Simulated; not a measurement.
## Electronic structure of C3H9BSSi (SMILES C/C=C/BS[SiH3]) in real space

Input file:

```
basis:
  gaussian: {orbitals: def2-SVPD}
crystal:
  periodic: [false, false, false]
  atoms:
    - {symbol: C, position_ang: [-2.811294, -0.252025, -0.011728]}
    - {symbol: C, position_ang: [-1.807507, -0.871838, 0.903239]}
    - {symbol: C, position_ang: [-0.452933, -0.797756, 0.787158]}
    - {symbol: B, position_ang: [0.468942, -1.489689, 1.806796]}
    - {symbol: S, position_ang: [2.278810, -1.497920, 1.802771]}
    - {symbol: Si, position_ang: [2.819197, -0.323670, 0.051331]}
    - {symbol: H, position_ang: [-2.336642, 0.307453, -0.841467]}
    - {symbol: H, position_ang: [-3.480930, -1.027321, -0.444398]}
    - {symbol: H, position_ang: [-3.478535, 0.440380, 0.546862]}
    - {symbol: H, position_ang: [-2.218704, -1.445760, 1.755926]}
    - {symbol: H, position_ang: [-0.060583, -0.219376, -0.072044]}
    - {symbol: H, position_ang: [-0.002158, -2.115430, 2.739783]}
    - {symbol: H, position_ang: [2.290441, -0.944753, -1.211339]}
    - {symbol: H, position_ang: [4.319622, -0.314077, 0.013098]}
    - {symbol: H, position_ang: [2.312309, 1.087549, 0.157566]}
hamiltonian: {xc: pbe0}
output: {forces: true, orbitals: {seedname: orbitals}}
```

Launched as:

```sh
dft run input.yaml --threads 4 --pin off --max-ram 7830MiB --events-out events.jsonl --progress --plain --runs-dir runs
```

Geometry: PBE-D3(BJ)/def2-SVP.

All numbers below come from isolated molecule in a Gaussian basis; Kohn-Sham density functional theory, functional PBE0.

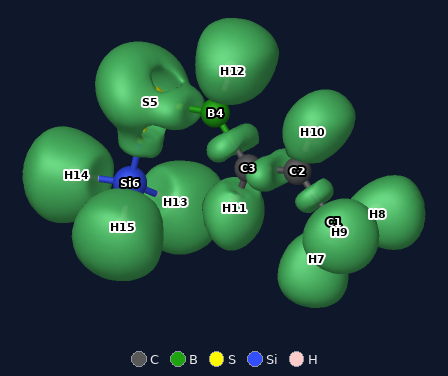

Figure 1. Isosurface of the electron localisation function at 0.8 (green), seen at an oblique angle. Core shells and regions of very low density are left out.

Where are the electrons localised?

Answer. At this value the surface marks out one region between bonded B–C atoms (shared pairs), two regions between bonded C–C atoms (shared pairs), nine regions around hydrogen nuclei and one region on S in which the atom's valence shell and bonds are merged. Along the contacts the grid gives the following. C–C (1.36 Å): the ELF peaks at about 0.95 between the atoms (a covalent bond). C–B (1.54 Å): the ELF peaks at about 0.95 between the atoms: a covalent bond.

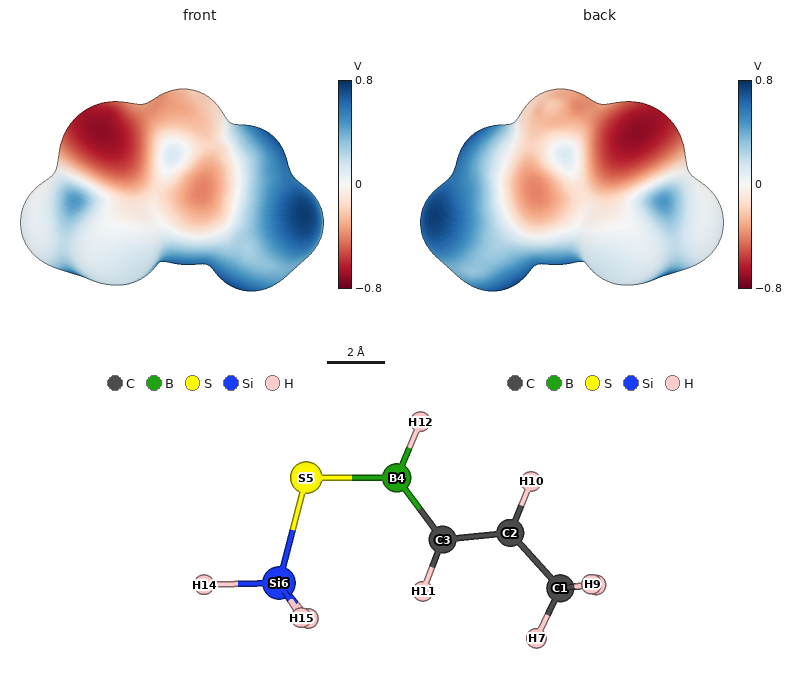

Figure 2. The electrostatic potential painted on the density surface at 0.001 e/bohr³, seen from the front and from behind; the colour scale runs from red (negative) to blue (positive). The bare structure is drawn below in the same view.

Where is the surface potential most negative and most positive?

Answer. The most negative region (about −0.7 V) lies over S5, the most positive (about +0.8 V) over Si6, H7, H8 and H9.

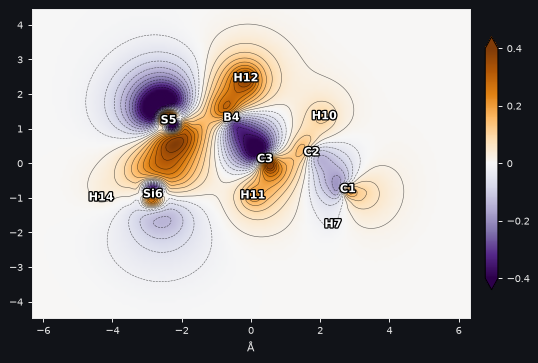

Figure 3. The HOMO−1 on the plane of atoms S5, Si6 and H14 (values in Å⁻³ᐟ²; the overall sign is arbitrary).

Describe this orbital and give its energy.

Answer. By Hirshfeld shares it lies mainly on S5 (about 45 %), Si6 (about 15 %), B4 (about 10 %), C3 (about 10 %) and H12 (about 5 %). Its energy is −8.41 eV.

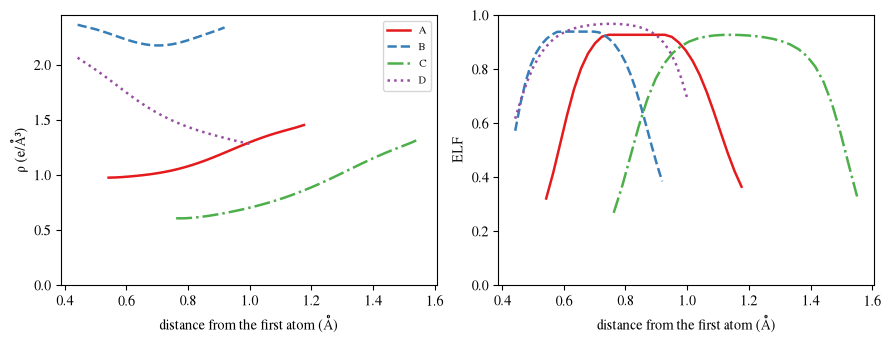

Figure 4. Total electron density and electron localisation function along straight lines between neighbouring atoms. The curves leave out the atomic cores.

Which curve belongs to which contact (B–S, C–B, C–C and Si–S)? The first atom named is at distance zero.

Answer. Curve A: B–S (1.81 Å): ρ is about 1.2 e/Å³ halfway; the ELF peaks at about 0.95 between the atoms: localised, covalent bonding. Curve B: C–C (1.36 Å): ρ at the midpoint is about 2.2 e/Å³; the ELF peaks at about 0.95 between the atoms (localised, covalent bonding). Curve C: Si–S (2.18 Å): the density is about 0.77 e/Å³ at the midpoint; the ELF peaks at about 0.95 between the atoms, as expected for localised, covalent bonding. Curve D: C–B (1.54 Å): ρ is about 1.5 e/Å³ halfway; the ELF peaks at about 0.95 between the atoms; a shared electron pair.

Cost: the run behind this (15 atoms in its input) took 4.8 s of wall time on 4 threads of Arm Neoverse V2. The host was shared with other jobs. The program was a development build.
